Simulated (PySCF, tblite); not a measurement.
# C4H7F2Ge radical: geometry, infrared bands and EPR parameters

Wanted: the infrared bands and EPR parameters of C4H7F2Ge radical (`[CH3][GeH2][CH2][C]=C(F)F`), by calculation.

The runs use tblite 0.8.0 and PySCF 2.14.0, with density-fitted response routines of our own; the level of theory stands in each step. All values are computed, except where a source is named. Atoms count from 0, in the outputs and in this text.

**1. The starting structure**

14 atoms, charge 0, multiplicity 2; geometry from: force field or distance geometry start.

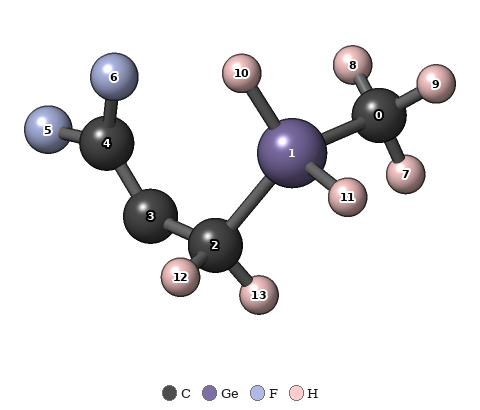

The starting geometry (carbon dark grey, germanium purple, fluorine light blue, hydrogen pink), atoms numbered.

**2. Optimising the geometry with GFN2-xTB**

Job settings and geometry (Å):

```
{"job": {"kind": "relax", "xc": "GFN2-xTB", "basis": "xTB"}, "charge": 0, "multiplicity": 2}
C     -1.855400     0.939000    -0.132600
Ge    -0.654900    -0.482200    -0.737400
C      0.472900    -1.149400     0.688200
C      1.536300    -0.236500     1.108200
C      2.255900     0.535800     0.367700
F      3.213000     1.306000     0.970700
F      2.136100     0.657900    -0.992000
H     -2.267300     0.688500     0.882400
H     -1.372500     1.916900    -0.164700
H     -2.725100     0.981000    -0.859300
H      0.132800    -0.043600    -1.983700
H     -1.599300    -1.678800    -1.119900
H      0.921800    -2.108000     0.396700
H     -0.195000    -1.327100     1.553700
```

The run is started by

```console
$ OMP_NUM_THREADS=1 python probes_run.py task.json out
```

One launch serves the whole session: the jobs run in the order shown.

What it wrote:

```text
step      E/eV     max force
  0    -636.24943    2.034
  1    -636.45235    1.337
  2    -636.53169    1.229
  3    -636.56621    0.566
  4    -636.59832    0.467
  5    -636.61296    0.340
  6    -636.61934    0.183
  7    -636.62493    0.217
  8    -636.62933    0.265
  9    -636.63389    0.242
 10    -636.63788    0.206
 11    -636.64143    0.178
 12    -636.64450    0.182
 13    -636.64772    0.165
 14    -636.65169    0.218
 15    -636.65633    0.189
 16    -636.66062    0.182
 17    -636.66396    0.183
 18    -636.66725    0.180
 19    -636.67236    0.247
 20    -636.67981    0.302
 21    -636.68655    0.252
 22    -636.69114    0.179
 23    -636.69489    0.182
 24    -636.69773    0.190
 25    -636.70004    0.150
 26    -636.70194    0.119
 27    -636.70358    0.128
 28    -636.70560    0.160
 29    -636.70867    0.173
 30    -636.71245    0.137
 31    -636.71574    0.136
 32    -636.71822    0.364
 33    -636.72038    0.186
 34    -636.72489    0.175
 35    -636.73160    0.150
 36    -636.73504    0.147
 37    -636.73700    0.144
 38    -636.73995    0.175
 39    -636.74273    0.166
 40    -636.74594    0.109
 41    -636.74718    0.120
 42    -636.74919    0.114
 43    -636.75105    0.122
 44    -636.75302    0.154
 45    -636.75425    0.111
 46    -636.75504    0.071
 47    -636.75564    0.088
 48    -636.75635    0.101
 49    -636.75710    0.087
 50    -636.75770    0.052
 51    -636.75808    0.058
 52    -636.75838    0.054
 53    -636.75867    0.059
 54    -636.75894    0.044
 55    -636.75917    0.042
 56    -636.75939    0.047
 57    -636.75964    0.072
 58    -636.75991    0.067
 59    -636.76015    0.032
 60    -636.76030    0.030
 61    -636.76046    0.046
 62    -636.76071    0.070
 63    -636.76104    0.073
 64    -636.76137    0.061
 65    -636.76162    0.037
 66    -636.76182    0.035
 67    -636.76203    0.041
 68    -636.76229    0.053
 69    -636.76256    0.060
 70    -636.76282    0.048
 71    -636.76308    0.047
 72    -636.76338    0.048
 73    -636.76376    0.053
 74    -636.76414    0.051
 75    -636.76443    0.045
 76    -636.76463    0.039
 77    -636.76481    0.033
 78    -636.76501    0.037
 79    -636.76515    0.024
 80    -636.76522    0.018
 81    -636.76526    0.020
 82    -636.76531    0.018
 83    -636.76537    0.020
 84    -636.76542    0.015
 85    -636.76546    0.015
 86    -636.76548    0.013
 87    -636.76551    0.011
 88    -636.76554    0.014
 89    -636.76557    0.011
 90    -636.76559    0.008
```

Step by step: (not every step is listed)

| step | energy from step 0 (eV) | largest force (eV/Å) |
| --- | --- | --- |
| 0 | 0.0000 | 2.0338 |
| 1 | -0.2029 | 1.3370 |
| 2 | -0.2823 | 1.2293 |
| 3 | -0.3168 | 0.5662 |
| 4 | -0.3489 | 0.4667 |
| 5 | -0.3635 | 0.3396 |
| 6 | -0.3699 | 0.1827 |
| 7 | -0.3755 | 0.2172 |
| 8 | -0.3799 | 0.2646 |
| 15 | -0.4069 | 0.1889 |
| 22 | -0.4417 | 0.1792 |
| 29 | -0.4592 | 0.1733 |
| 36 | -0.4856 | 0.1472 |
| 43 | -0.5016 | 0.1222 |
| 50 | -0.5083 | 0.0520 |
| 57 | -0.5102 | 0.0723 |
| 64 | -0.5119 | 0.0606 |
| 71 | -0.5136 | 0.0471 |
| 78 | -0.5156 | 0.0371 |
| 85 | -0.5160 | 0.0152 |
| 86 | -0.5161 | 0.0135 |
| 87 | -0.5161 | 0.0112 |
| 88 | -0.5161 | 0.0139 |
| 89 | -0.5161 | 0.0107 |
| 90 | -0.5162 | 0.0079 |

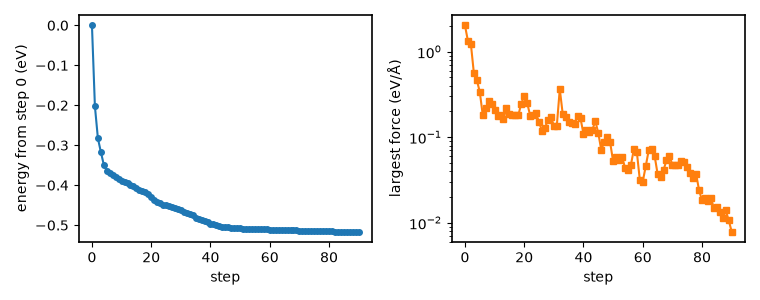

Energy and largest force along the relaxation.

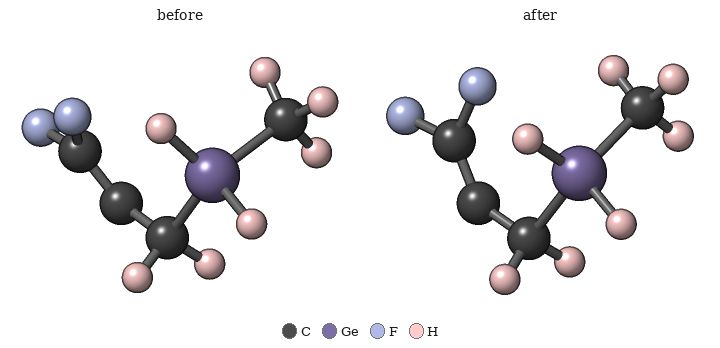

The geometry before (left) and after (right).

Distances of close pairs at the start and the end, largest changes first:

| bond | before (Å) | after (Å) | change (Å) |
| --- | --- | --- | --- |
| Ge1–C2 | 1.936 | 2.056 | +0.119 |
| Ge1–H11 | 1.572 | 1.520 | -0.052 |
| C0–H9 | 1.134 | 1.087 | -0.047 |
| C4–F5 | 1.369 | 1.327 | -0.041 |
| C2–C3 | 1.463 | 1.422 | -0.041 |
| Ge1–H10 | 1.538 | 1.502 | -0.036 |
| C0–H7 | 1.124 | 1.087 | -0.036 |
| C2–H13 | 1.108 | 1.092 | -0.015 |

The final coordinates are the input of the step that follows.

**3. Infrared spectrum with GFN2-xTB**

Job settings and geometry (Å):

```
{"job": {"kind": "ir", "xc": "GFN2-xTB", "basis": "xTB"}, "charge": 0, "multiplicity": 2}
C     -1.702429     1.005285    -0.215028
Ge    -0.708386    -0.599971    -0.770841
C      0.532656    -1.297705     0.712088
C      1.643398    -0.443814     0.955066
C      2.104351     0.648959     0.450369
F      3.190263     1.329641     0.795722
F      1.484822     1.322655    -0.589579
H     -2.225334     0.819723     0.720021
H     -1.036473     1.851291    -0.080731
H     -2.438521     1.263583    -0.971608
H      0.053101    -0.440983    -2.055410
H     -1.664298    -1.764431    -0.971654
H      0.859015    -2.291039     0.398063
H     -0.092843    -1.403668     1.601357
```

What it wrote:

```text
mode    cm-1     km/mol
  1      56.4      0.64
  2      90.4      0.50
  3      99.2      2.86
  4     109.5      1.13
  5     140.3      1.30
  6     211.9      2.72
  7     228.2      1.81
  8     397.4     28.15
  9     436.5     19.05
 10     445.5      7.32
 11     462.6     36.25
 12     530.0      2.31
 13     581.2     94.20
 14     585.7     26.20
 15     638.0     42.85
 16     748.2     83.79
 17     771.1     73.92
 18     800.4    238.59
 19     825.0    112.81
 20     844.0    148.46
 21     965.7    200.93
 22    1078.3      1.70
 23    1126.7      9.44
 24    1193.2    304.94
 25    1317.1      4.87
 26    1411.4      6.73
 27    1442.3      0.45
 28    1447.1      1.11
 29    1855.2    254.17
 30    1867.3    149.63
 31    2002.8    407.48
 32    2928.4     23.50
 33    2943.0     17.72
 34    3011.6     17.85
 35    3018.3     10.91
 36    3042.0     11.25
```

Which atoms move in the most intense modes:

| cm⁻¹ | km/mol | atoms |
| --- | --- | --- |
| 800 | 238.6 | H9 30 %, H7 15 %, C0 12 % |
| 825 | 112.8 | H8 34 %, H7 26 %, C0 15 %, H10 12 % |
| 844 | 148.5 | H11 44 %, H10 42 % |
| 966 | 200.9 | C4 49 %, F5 18 %, C3 13 % |
| 1193 | 304.9 | C4 32 %, C3 24 %, C2 24 %, F5 14 % |
| 1855 | 254.2 | C3 42 %, C4 36 %, H11 17 % |
| 1867 | 149.6 | H11 75 %, C3 10 % |
| 2003 | 407.5 | H10 91 % |

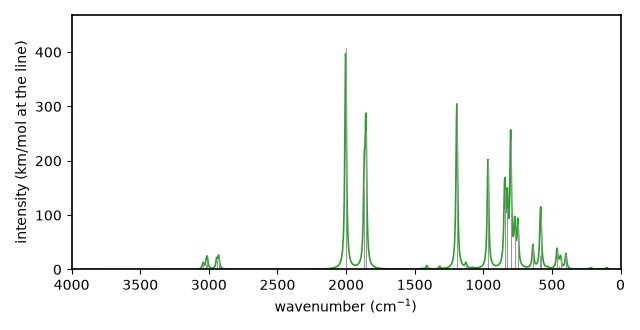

The infrared spectrum from these modes, unscaled. Lines are broadened to a width of 14 cm⁻¹ (Lorentzian).

**4. EPR parameters: B3LYP/def2-TZVP-core+pcH-1**

Same as in step 3 but for these lines:

```diff
@@ -1,2 +1,2 @@
-{"job": {"kind": "ir", "xc": "GFN2-xTB", "basis": "xTB"}, "charge": 0, "multiplicity": 2}
+{"job": {"kind": "epr", "basis": "pcH-1"}, "charge": 0, "multiplicity": 2}
 C     -1.702429     1.005285    -0.215028
```

Level: UKS B3LYP, def2-TZVP-core on Ge, pcH-1 on C F H, non-relativistic, mean-field spin-orbit, GIAO.

What it wrote:

```text
UKS, coarse grid
  cycle   1  E = -2433.13866952  |g| = 1.42e+00
  cycle   2  E = -2432.97182063  |g| = 1.19e+00
  cycle   3  E = -2433.24490932  |g| = 4.23e-01
  cycle   4  E = -2433.29772819  |g| = 1.23e-01
  cycle   5  E = -2433.30413704  |g| = 2.30e-02
  cycle   6  E = -2433.30432507  |g| = 1.27e-02
  cycle   7  E = -2433.30438528  |g| = 2.43e-03
  cycle   8  E = -2433.30439317  |g| = 1.51e-03
  cycle   9  E = -2433.30439802  |g| = 8.66e-04
UKS, final grid
  cycle   1  E = -2433.30437742  |g| = 1.04e-03
  cycle   2  E = -2433.30437722  |g| = 1.61e-03
  cycle   3  E = -2433.30437809  |g| = 1.78e-04
  cycle   4  E = -2433.30437817  |g| = 1.65e-04
  cycle   5  E = -2433.30437821  |g| = 3.82e-05
  cycle   6  E = -2433.30437822  |g| = 2.96e-05
E = -2433.30437822 Eh   <S^2> = 0.7568 (exact 0.7500)
g shifts (ppm)      1          2          3
  rmc          -179       -179       -179
  gc             11         37         21
  oz_so        -152        908       2523
  total        -320        767       2366
hyperfine (MHz)  atom isotope    a_iso     a_fc   dipolar eigenvalues
    0   13C       0.83       0.79     -0.90     -0.73      1.64
    1  73Ge     -41.67     -42.25    -12.84      6.24      6.60
    2   13C     -12.32     -12.32     -7.13     -5.07     12.20
    3   13C     286.22     286.35    -72.16    -55.83    127.99
    4   13C      39.32      39.31    -20.70      0.44     20.26
    5   19F      45.09      45.10    -61.95    -17.91     79.86
    6   19F     148.21     147.81   -123.25    -86.03    209.28
    7    1H       0.18       0.17     -1.29     -0.80      2.10
    8    1H      -0.49      -0.50     -1.63     -0.79      2.42
    9    1H       6.81       6.81     -1.17     -0.31      1.48
   10    1H       1.65       1.62     -2.54     -0.77      3.31
   11    1H      29.93      29.90     -2.24     -0.21      2.45
   12    1H      31.53      31.54     -5.93     -4.50     10.43
   13    1H      36.61      36.62     -5.94     -4.65     10.59
```

It took 2.7 min on 1 thread of Arm Neoverse V2, shared host; peak memory 1.3 GiB.

Principal g values 2.00200, 2.00309, 2.00468; g(iso) = 2.00326, against 2.00232 for a free electron.

Hyperfine couplings; where a row names several nuclei, a(iso) is their mean (it holds for fast rotation or exchange) and the dipolar term the largest among them:

| nuclei | isotope | a(iso) (MHz) | a(iso) (G, at g = 2.0023) | largest dipolar term (MHz) |
| --- | --- | --- | --- | --- |
| C3 | 13C | 286.2 | 102.1 | 128.0 |
| F6 | 19F | 148.2 | 52.9 | 209.3 |
| F5 | 19F | 45.1 | 16.1 | 79.9 |
| Ge1 | 73Ge | -41.7 | -14.9 | -12.8 |
| C4 | 13C | 39.3 | 14.0 | -20.7 |
| H12, H13 | 1H | 34.1 | 12.2 | 10.6 |
| H10, H11 | 1H | 15.8 | 5.6 | 3.3 |
| C2 | 13C | -12.3 | -4.4 | 12.2 |
| H7, H8, H9 | 1H | 2.2 | 0.8 | 2.4 |
| C0 | 13C | 0.8 | 0.3 | 1.6 |

Mulliken spin populations:

C0 0.00; Ge1 0.12; C2 -0.03; C3 0.87; C4 -0.06; F5 0.01; F6 0.04; H7 0.00; H8 0.00; H9 0.00; H10 0.00; H11 0.02; H12 0.01; H13 0.01

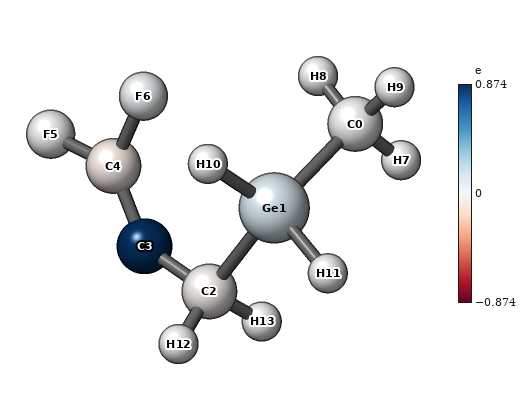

Mulliken spin populations, as colours on the atoms.

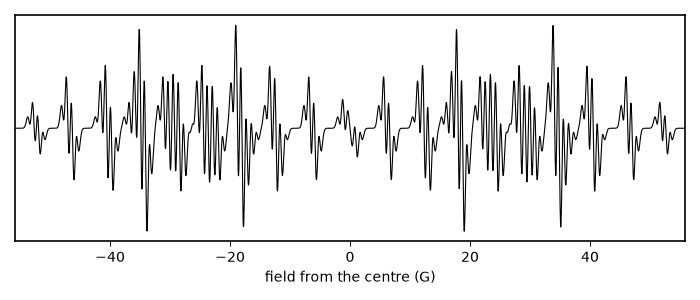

First-order isotropic spectrum (first derivative, main isotopes with spin only, couplings over 0.8 MHz, Gaussian width 0.3 G; couplings of the frozen geometry, rotation of groups not averaged beyond the rows shown).

Orbitals, density, ELF and potential are computed afterwards from the orbital file.

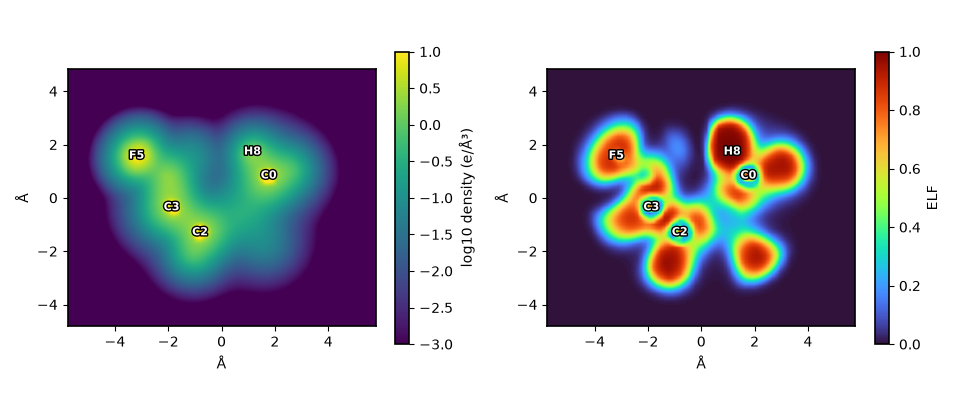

Density (left) and ELF (right) in a plane through or near 5 of the atoms.

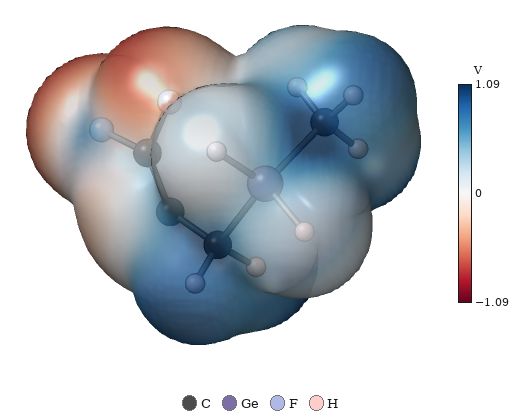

The potential that a unit positive charge feels on the 0.002 e/bohr³ surface, from -0.66 V near F6 to 1.09 V near H13.

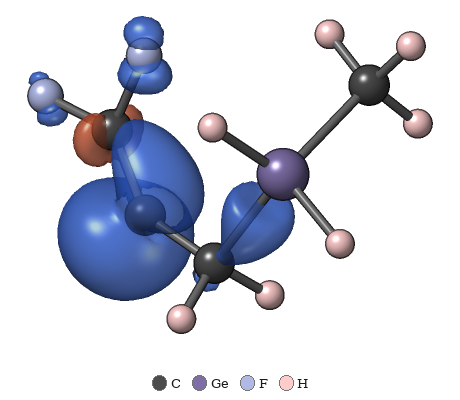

Spin density at ±0.04 e/Å³ (alpha excess blue, beta excess red).

**5. Results**

| quantity | value |
| --- | --- |
| strongest single infrared mode (GFN2-xTB) | 2003 cm⁻¹, 407 km/mol |
| zero-point energy (GFN2-xTB) | 56.7 kcal/mol |
| g(iso) (B3LYP) | 2.00326 |
| ⟨S²⟩ | 0.757 (exact 0.75) |
| largest a(iso) (averaged by class) | 13C on C3, 286.2 MHz |
| potential on the surface of density 0.002 e/bohr³, 1st and 99th percentile | -0.66 V and 1.09 V |

Over 90 steps the energy fell by 0.516 eV; of the close pairs, Ge1–C2 changed most, 1.936 to 2.056 Å. No mode is imaginary among the 36: a minimum at this level. The strongest single mode, at 2003 cm⁻¹, moves mainly H10. GFN2-xTB is a fitted tight-binding method: band positions and strengths are rough. Its intensities can rank the bands wrongly. Most of the unpaired spin sits on C3 (0.87 e). The isotropic g lies 0.9 ppt above the free-electron value. The hyperfine terms hold no scalar relativity, which the heavier nuclei need.
